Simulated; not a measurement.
# LuBi (h-MgO (five-fold) type): testing the settings of Wannier runs

Aim: run 5 Wannier inputs for LuBi (h-MgO (five-fold) type) as typed, and read from each log whether it ends well.

Program: an electronic-structure code. Level of theory: plane waves, PAW; the settings change from run to run, as each input shows. These are calculated values, not measurements.

### Step 1. The starting structure

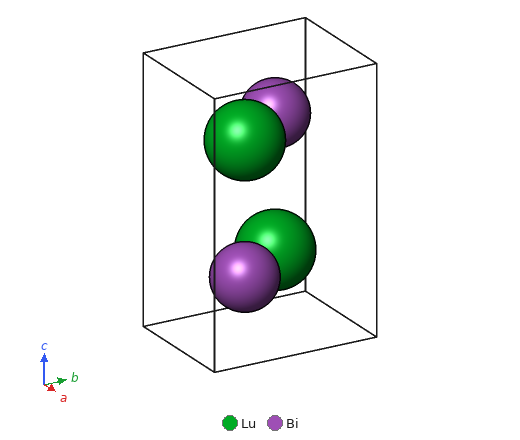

Start, viewed slightly off an axis; lutetium green, bismuth purple. Atoms on the faces are drawn again on the opposite ones.

Coordinates:

```cif
data_structure
_symmetry_space_group_name_H-M 'P6_3/mmc'
_symmetry_Int_Tables_number 194
_cell_length_a 5.2562
_cell_length_b 5.2562
_cell_length_c 6.1398
_cell_angle_alpha 90.000
_cell_angle_beta 90.000
_cell_angle_gamma 120.000
_cell_volume 146.90
loop_
_atom_site_label
_atom_site_type_symbol
_atom_site_symmetry_multiplicity
_atom_site_Wyckoff_symbol
_atom_site_fract_x
_atom_site_fract_y
_atom_site_fract_z
_atom_site_occupancy
Lu1 Lu 2 c 0.33333 0.66667 0.25000 1
Bi1 Bi 2 d 0.66667 0.33333 0.25000 1
```

Cell and atoms come from an earlier r2SCAN relaxation.

### Step 2. Try 1

Input file input.yaml:

```yaml
crystal:
  lattice:
    - [5.2561668703, 0.0, 0.0]
    - [-2.6280834351, 4.5519740362, 0.0]
    - [0.0, 0.0, 6.1397761148]
  atoms:
    - { symbol: Lu, position: [0.3333333333, 0.6666666667, 0.25] }
    - { symbol: Lu, position: [0.6666666667, 0.3333333333, 0.75] }
    - { symbol: Bi, position: [0.6666666667, 0.3333333333, 0.25] }
    - { symbol: Bi, position: [0.3333333333, 0.6666666667, 0.75] }
kpoints:
  mp_grid: { grid: [6, 6, 4] }
  band_path:
    path:
      - [[0.0, 0.0, 0.0], [0.5, -1.114993512691e-17, 0.0], [0.3333333333333, 0.3333333333333, 0.0], [0.0, 0.0, 0.0], [0.0, 0.0, 0.5], [0.5, -1.114993512691e-17, 0.5], [0.3333333333333, 0.3333333333333, 0.5], [0.0, 0.0, 0.5]]
      - [[0.5, -1.114993512691e-17, 0.5], [0.5, -1.114993512691e-17, 0.0]]
      - [[0.3333333333333, 0.3333333333333, 0.5], [0.3333333333333, 0.3333333333333, 0.0]]
    npoints: 10
hamiltonian:
  xc: pbe
scf:
  occupations: { method: fermi_dirac, width: 0.02 }
  n_extra_bands: 6
output:
  forces: false
  stress: false
  eigenvalues: true
  wannier:
    kmesh: [6, 6, 4]
    projections: [{ species: Bi, l: s, shell: 6 }, { species: Bi, l: p, shell: 6 }]
    minimise: true
    write_hr: true
    conv_tol: 1.0e-08
    max_iter: 3000
```

Started as:

```
$ dft run input.yaml --threads 4 --pin off --max-ram 3686MiB --backend cpu --events-out ev --progress --plain --runs-dir out
```

Standard output, shortened:

```text
Warning: RAYON_NUM_THREADS=4 ignored (pool sized by the plan → 4); use --threads N
Lu: projections on atomic orbitals take those of the free atom [Kr 4d10] 4f14 5s2 5p6 5d1 6s2, of charge +0.00 (hamiltonian.pseudopotentials.projection_atoms); the dataset's partial waves leave at most 5.1e-5 of an orbital's norm unspanned inside its sphere
scf.n_extra_bands = 6 over 40 filled bands (N_el = 80.0): the run solves 46 bands
[...]
Pseudopotentials: kind: paw
Pseudopotential: Lu, paw, valence charge 25, recommended cutoff 420 eV (normal), Lu.paw
Pseudopotential: Bi, paw, valence charge 15, recommended cutoff 420 eV (normal), Bi.paw
Functional definition: PBE
[...]
Crystal: 4 atoms, lattice volume = 146.900 Å³
Basis set: ecut = 420 eV, 2919 PW (Γ)
Bands: 46, of which v1, the nominal top of the filled ones, is band 40 counted from 1 (39 counted from 0)
Symmetry: 24 space group operations
Space group: P63/mmc (ITA 194), of the structure as read, at distance tolerance 5.3e-5 Å
k-points: 21 of 144
[...]
SCF iter   1: F=—  HF=-54259.955645 eV  |F-HF|=—  |Δ(HF+E_count)|=         —  Δρ=1.55e-3  dr2=4.94e-3  ethr=1.77e-3  ⟨swp⟩=7.6  Hψ=4090  notcnv=0
[...]
SCF iter   8: F=-54259.951669 eV  HF=-54259.951669 eV  |F-HF|=5.94e-9  |Δ(HF+E_count)|=   7.46e-7  Δρ=5.79e-6  dr2=3.74e-8  ethr=1.25e-10  ⟨swp⟩=9.0  Hψ=5024  notcnv=0
[...]
NSCF: frozen V_eff on 93 k-points
NSCF: frozen V_eff on 25 k-points
WARN: eigensolver did not converge (k=3): 1 band(s) unlocked after 20 sweeps at ethr=1.13e-12 eV (storage-precision floor; scheduled 1.00e-12 eV) (lowest unlocked band 45, counted from 0; max residual 3.90e-4 eV among the unlocked bands, 3.90e-4 eV over every band; other slots of this [...]
WARN: eigensolver did not converge in 12 slots of this pass, the one above among them; of largest residual over every band (k=3): 1 band(s) unlocked (lowest unlocked band 45, counted from 0; max residual 3.90e-4 eV among the unlocked bands, 3.90e-4 eV over every band); of lowest unlocked [...]
the Wannier pass solved 25 of the 144 points of its mesh, and has the states at the others by symmetry: states obtained by the crystal's operations at points that were solved too leave a residual of 3.44e-13 eV (read by the count's bands and the next), within 5.56e-6 eV
SCF converged after 8 iterations
Free energy (F): -54259.951669 eV
[...]
E sigma→0 (E₀):  -54259.951474 eV
Entropy (-TS):   -0.000391 eV (-0.098 meV/atom)
Fermi energy:    9.797325 eV
[...]
--- Band table (eV; the first three rows and the last of 21) ---
[...]
Wannier search: line search 1 of at most 3000: gauge-dependent spread (as the search counts it) 6.8704059 Å², largest recent change 4.7e-1 Å² and fall left 2.0e-3 Å² against conv_tol 1.0e-8 Å², 0 stops escaped
```

Run time: 22 s. Hardware: 4 threads of Arm Neoverse N1, shared host; peak memory 0.65 GiB.

The run ended, but the log doubts its result. The cause: the eigensolver left some bands unconverged. Such a warning often concerns the highest empty bands alone; the analysis is set aside here to be safe.

### Step 3. Try 2

Changes to input.yaml since step 2:

```diff
@@ -28,3 +28,3 @@
   wannier:
-    kmesh: [6, 6, 4]
+    kmesh: [6, 6, 2]
     projections: [{ species: Bi, l: s, shell: 6 }, { species: Bi, l: p, shell: 6 }]
```

Started as:

```
$ dft run input.yaml --threads 4 --pin off --max-ram 3686MiB --backend cpu --events-out ev --progress --plain --runs-dir out
```

Standard output, shortened:

```text
Warning: RAYON_NUM_THREADS=4 ignored (pool sized by the plan → 4); use --threads N
Lu: projections on atomic orbitals take those of the free atom [Kr 4d10] 4f14 5s2 5p6 5d1 6s2, of charge +0.00 (hamiltonian.pseudopotentials.projection_atoms); the dataset's partial waves leave at most 5.1e-5 of an orbital's norm unspanned inside its sphere
scf.n_extra_bands = 6 over 40 filled bands (N_el = 80.0): the run solves 46 bands
[...]
[... 4 set-up lines as earlier in the session ...]
[...]
Crystal: 4 atoms, lattice volume = 146.900 Å³
Basis set: ecut = 420 eV, 2919 PW (Γ)
Bands: 46, of which v1, the nominal top of the filled ones, is band 40 counted from 1 (39 counted from 0)
[... 2 set-up lines as earlier in the session ...]
k-points: 21 of 144
[...]
SCF iter   1: F=—  HF=-54259.955645 eV  |F-HF|=—  |Δ(HF+E_count)|=         —  Δρ=1.55e-3  dr2=4.94e-3  ethr=1.77e-3  ⟨swp⟩=7.6  Hψ=4090  notcnv=0
[...]
NSCF: frozen V_eff on 93 k-points
NSCF: frozen V_eff on 18 k-points
WARN: eigensolver did not converge (k=2): 1 band(s) unlocked after 20 sweeps at ethr=1.11e-12 eV (storage-precision floor; scheduled 1.00e-12 eV) (lowest unlocked band 45, counted from 0; max residual 2.29e-4 eV among the unlocked bands, 2.29e-4 eV over every band; other slots of this [...]
WARN: eigensolver did not converge in 8 slots of this pass, the one above among them; of largest residual over every band (k=14): 1 band(s) unlocked (lowest unlocked band 45, counted from 0; max residual 5.16e-4 eV among the unlocked bands, 5.16e-4 eV over every band); of lowest unlocked [...]
the Wannier pass solved 18 of the 72 points of its mesh, and has the states at the others by symmetry: states obtained by the crystal's operations at points that were solved too leave a residual of 4.54e-13 eV (read by the count's bands and the next), within 8.33e-6 eV
SCF converged after 8 iterations
Free energy (F): -54259.951669 eV
[...]
E sigma→0 (E₀):  -54259.951474 eV
Entropy (-TS):   -0.000391 eV (-0.098 meV/atom)
Fermi energy:    9.797325 eV
[...]
--- Band table (eV; the first three rows and the last of 21) ---
[...]
Wannier search: line search 1 of at most 3000: gauge-dependent spread (as the search counts it) 6.5230296 Å², largest recent change 3.8e-1 Å² and fall left 2.4e-3 Å² against conv_tol 1.0e-8 Å², 0 stops escaped
```

Wall time 18 s (4 threads of Arm Neoverse N1, shared host); peak memory 0.6 GiB.

The run ended, but the log doubts its result. The cause: the eigensolver left some bands unconverged. Such a warning often concerns the highest empty bands alone; the analysis is set aside here to be safe.

### Step 4. Try 3

Changes to input.yaml since step 3:

```diff
@@ -28,4 +28,4 @@
   wannier:
-    kmesh: [6, 6, 2]
-    projections: [{ species: Bi, l: s, shell: 6 }, { species: Bi, l: p, shell: 6 }]
+    kmesh: [6, 6, 4]
+    projections: [{ species: Bi, l: p, shell: 6 }]
     minimise: true
```

Started as:

```
$ dft run input.yaml --threads 4 --pin off --max-ram 3686MiB --backend cpu --events-out ev --progress --plain --runs-dir out
```

Standard output, shortened:

```text
Warning: RAYON_NUM_THREADS=4 ignored (pool sized by the plan → 4); use --threads N
Lu: projections on atomic orbitals take those of the free atom [Kr 4d10] 4f14 5s2 5p6 5d1 6s2, of charge +0.00 (hamiltonian.pseudopotentials.projection_atoms); the dataset's partial waves leave at most 5.1e-5 of an orbital's norm unspanned inside its sphere
scf.n_extra_bands = 6 over 40 filled bands (N_el = 80.0): the run solves 46 bands
[...]
[... 4 set-up lines as earlier in the session ...]
[...]
Crystal: 4 atoms, lattice volume = 146.900 Å³
Basis set: ecut = 420 eV, 2919 PW (Γ)
Bands: 46, of which v1, the nominal top of the filled ones, is band 40 counted from 1 (39 counted from 0)
[... 2 set-up lines as earlier in the session ...]
k-points: 21 of 144
[...]
SCF iter   1: F=—  HF=-54259.955645 eV  |F-HF|=—  |Δ(HF+E_count)|=         —  Δρ=1.55e-3  dr2=4.94e-3  ethr=1.77e-3  ⟨swp⟩=7.6  Hψ=4090  notcnv=0
[...]
NSCF: frozen V_eff on 93 k-points
NSCF: frozen V_eff on 25 k-points
WARN: eigensolver did not converge (k=3): 1 band(s) unlocked after 20 sweeps at ethr=1.13e-12 eV (storage-precision floor; scheduled 1.00e-12 eV) (lowest unlocked band 45, counted from 0; max residual 3.90e-4 eV among the unlocked bands, 3.90e-4 eV over every band; other slots of this [...]
WARN: eigensolver did not converge in 12 slots of this pass, the one above among them; of largest residual over every band (k=3): 1 band(s) unlocked (lowest unlocked band 45, counted from 0; max residual 3.90e-4 eV among the unlocked bands, 3.90e-4 eV over every band); of lowest unlocked [...]
the Wannier pass solved 25 of the 144 points of its mesh, and has the states at the others by symmetry: states obtained by the crystal's operations at points that were solved too leave a residual of 3.44e-13 eV (read by the count's bands and the next), within 5.56e-6 eV
SCF converged after 8 iterations
Free energy (F): -54259.951669 eV
[...]
E sigma→0 (E₀):  -54259.951474 eV
Entropy (-TS):   -0.000391 eV (-0.098 meV/atom)
Fermi energy:    9.797325 eV
[...]
--- Band table (eV; the first three rows and the last of 21) ---
[...]
Wannier search: line search 1 of at most 3000: gauge-dependent spread (as the search counts it) 0.9255034 Å², largest recent change 2.3e-2 Å² and fall left 1.6e-5 Å² against conv_tol 1.0e-8 Å², 0 stops escaped
```

Wall time 21 s (4 threads of Arm Neoverse N1, shared host); peak memory 0.65 GiB.

The run ended, but the log doubts its result. The cause: the eigensolver left some bands unconverged. Such a warning often concerns the highest empty bands alone; the analysis is set aside here to be safe.

### Step 5. Try 4

Changes to input.yaml since step 4:

```diff
@@ -29,3 +29,3 @@
     kmesh: [6, 6, 4]
-    projections: [{ species: Bi, l: p, shell: 6 }]
+    projections: [{ species: Lu, l: d, shell: 5 }, { species: Bi, l: p, shell: 6 }]
     minimise: true
@@ -34 +34,5 @@
     max_iter: 3000
+  write_density: true
+  write_potential: true
+  elf: true
+  volumetric_format: npy
```

Started as:

```
$ dft run input.yaml --threads 4 --pin off --max-ram 3686MiB --backend cpu --events-out ev --progress --plain --runs-dir out
```

Standard output, shortened:

```text
Warning: RAYON_NUM_THREADS=4 ignored (pool sized by the plan → 4); use --threads N
Lu: projections on atomic orbitals take those of the free atom [Kr 4d10] 4f14 5s2 5p6 5d1 6s2, of charge +0.00 (hamiltonian.pseudopotentials.projection_atoms); the dataset's partial waves leave at most 5.1e-5 of an orbital's norm unspanned inside its sphere
scf.n_extra_bands = 6 over 40 filled bands (N_el = 80.0): the run solves 46 bands
[...]
[... 4 set-up lines as earlier in the session ...]
[...]
Crystal: 4 atoms, lattice volume = 146.900 Å³
Basis set: ecut = 420 eV, 2919 PW (Γ)
Bands: 46, of which v1, the nominal top of the filled ones, is band 40 counted from 1 (39 counted from 0)
[... 2 set-up lines as earlier in the session ...]
k-points: 21 of 144
[...]
SCF iter   1: F=—  HF=-54259.955645 eV  |F-HF|=—  |Δ(HF+E_count)|=         —  Δρ=1.55e-3  dr2=4.94e-3  ethr=1.77e-3  ⟨swp⟩=7.6  Hψ=4090  notcnv=0
[...]
WARN: eigensolver did not converge (k=3): 1 band(s) unlocked after 20 sweeps at ethr=1.13e-12 eV (storage-precision floor; scheduled 1.00e-12 eV) (lowest unlocked band 45, counted from 0; max residual 3.90e-4 eV among the unlocked bands, 3.90e-4 eV over every band; other slots of this [...]
WARN: eigensolver did not converge in 12 slots of this pass, the one above among them; of largest residual over every band (k=3): 1 band(s) unlocked (lowest unlocked band 45, counted from 0; max residual 3.90e-4 eV among the unlocked bands, 3.90e-4 eV over every band); of lowest unlocked [...]
the Wannier pass solved 25 of the 144 points of its mesh, and has the states at the others by symmetry: states obtained by the crystal's operations at points that were solved too leave a residual of 3.44e-13 eV (read by the count's bands and the next), within 5.56e-6 eV
NSCF: frozen V_eff on 25 k-points
the Wannier pass solved 25 of the 144 points of its mesh, and has the states at the others by symmetry: states obtained by the crystal's operations at points that were solved too leave a residual of 3.45e-13 eV (read by the count's bands and the next), within 5.56e-6 eV
SCF converged after 8 iterations
Free energy (F): -54259.951669 eV
[...]
E sigma→0 (E₀):  -54259.951474 eV
Entropy (-TS):   -0.000391 eV (-0.098 meV/atom)
Fermi energy:    9.797325 eV
[...]
--- Band table (eV; the first three rows and the last of 21) ---
[...]
Wannier search: line search 1 of at most 3000: gauge-dependent spread (as the search counts it) 8.8089095 Å², largest recent change 2.9e0 Å² and fall left 1.2e-2 Å² against conv_tol 1.0e-8 Å², 0 stops escaped
WARN: <dir> 168 periodic images of 150 elements of H(R) lie 4.88e-4 to 1.95e-3 Å beyond their element's nearest image, near the 9.77e-4 Å window within which an element is shared among its images; whether they share it moves the interpolated H(k) by 1.1e-2 eV (Frobenius norm, root mean [...]
```

It took 37 s on 4 threads of Arm Neoverse N1, shared host; peak memory 0.83 GiB.

The run ended, but the log doubts its result. The cause: the eigensolver left some bands unconverged. Such a warning often concerns the highest empty bands alone; the analysis is set aside here to be safe.

### Step 6. Try 5

Changes to input.yaml since step 5:

```diff
@@ -29,3 +29,3 @@
     kmesh: [6, 6, 4]
-    projections: [{ species: Lu, l: d, shell: 5 }, { species: Bi, l: p, shell: 6 }]
+    projections: [{ species: Lu, l: d, shell: 5 }]
     minimise: true
@@ -34,5 +34 @@
     max_iter: 3000
-  write_density: true
-  write_potential: true
-  elf: true
-  volumetric_format: npy
```

Started as:

```
$ dft run input.yaml --threads 4 --pin off --max-ram 3686MiB --backend cpu --events-out ev --progress --plain --runs-dir out
```

Standard output, shortened:

```text
Warning: RAYON_NUM_THREADS=4 ignored (pool sized by the plan → 4); use --threads N
Lu: projections on atomic orbitals take those of the free atom [Kr 4d10] 4f14 5s2 5p6 5d1 6s2, of charge +0.00 (hamiltonian.pseudopotentials.projection_atoms); the dataset's partial waves leave at most 5.1e-5 of an orbital's norm unspanned inside its sphere
scf.n_extra_bands = 6 over 40 filled bands (N_el = 80.0): the run solves 46 bands
[...]
[... 4 set-up lines as earlier in the session ...]
[...]
Crystal: 4 atoms, lattice volume = 146.900 Å³
Basis set: ecut = 420 eV, 2919 PW (Γ)
Bands: 46, of which v1, the nominal top of the filled ones, is band 40 counted from 1 (39 counted from 0)
[... 2 set-up lines as earlier in the session ...]
k-points: 21 of 144
[...]
SCF iter   1: F=—  HF=-54259.955645 eV  |F-HF|=—  |Δ(HF+E_count)|=         —  Δρ=1.55e-3  dr2=4.94e-3  ethr=1.77e-3  ⟨swp⟩=7.6  Hψ=4090  notcnv=0
[...]
WARN: eigensolver did not converge (k=3): 1 band(s) unlocked after 20 sweeps at ethr=1.13e-12 eV (storage-precision floor; scheduled 1.00e-12 eV) (lowest unlocked band 45, counted from 0; max residual 3.90e-4 eV among the unlocked bands, 3.90e-4 eV over every band; other slots of this [...]
WARN: eigensolver did not converge in 12 slots of this pass, the one above among them; of largest residual over every band (k=3): 1 band(s) unlocked (lowest unlocked band 45, counted from 0; max residual 3.90e-4 eV among the unlocked bands, 3.90e-4 eV over every band); of lowest unlocked [...]
NSCF: frozen V_eff on 25 k-points
the Wannier pass solved 25 of the 144 points of its mesh, and has the states at the others by symmetry: states obtained by the crystal's operations at points that were solved too leave a residual of 3.83e-13 eV (read by the count's bands and the next), within 5.56e-6 eV
NSCF: frozen V_eff on 25 k-points
the Wannier pass solved 25 of the 144 points of its mesh, and has the states at the others by symmetry: states obtained by the crystal's operations at points that were solved too leave a residual of 5.01e-13 eV (read by the count's bands and the next), within 5.56e-6 eV
SCF converged after 8 iterations
Free energy (F): -54259.951669 eV
[...]
E sigma→0 (E₀):  -54259.951474 eV
Entropy (-TS):   -0.000391 eV (-0.098 meV/atom)
Fermi energy:    9.797325 eV
[...]
--- Band table (eV; the first three rows and the last of 21) ---
[...]
Wannier search: line search 1 of at most 3000: gauge-dependent spread (as the search counts it) 2.0999341 Å², largest recent change 2.9e-1 Å² and fall left 3.9e-4 Å² against conv_tol 1.0e-8 Å², 0 stops escaped
WARN: <dir> 28 periodic images of 28 elements of H(R) lie 4.88e-4 to 1.95e-3 Å beyond their element's nearest image, near the 9.77e-4 Å window within which an element is shared among its images; whether they share it moves the interpolated H(k) by 2.5e-2 eV (Frobenius norm, root mean [...]
```

Run time: 49 s. Hardware: 4 threads of Arm Neoverse N1, shared host; peak memory 0.82 GiB.

The run ended, but the log doubts its result. The cause: the eigensolver left some bands unconverged. Such a warning often concerns the highest empty bands alone; the analysis is set aside here to be safe.

### Step 7. How the runs ended

```tsv
try	settings	ended	fault	time
1	PBE, 8 functions, 6×6×4	ended with warnings	the eigensolver left some bands unconverged	22 s
2	PBE, 8 functions, 6×6×2	ended with warnings	the eigensolver left some bands unconverged	18 s
3	PBE, 6 functions, 6×6×4	ended with warnings	the eigensolver left some bands unconverged	21 s
4	PBE, 16 functions, 6×6×4	ended with warnings	the eigensolver left some bands unconverged	37 s
5	PBE, 10 functions, 6×6×4	ended with warnings	the eigensolver left some bands unconverged	49 s
```

In words: 5 ended with warnings. No run passed without a fault or warning, so no result is quoted.
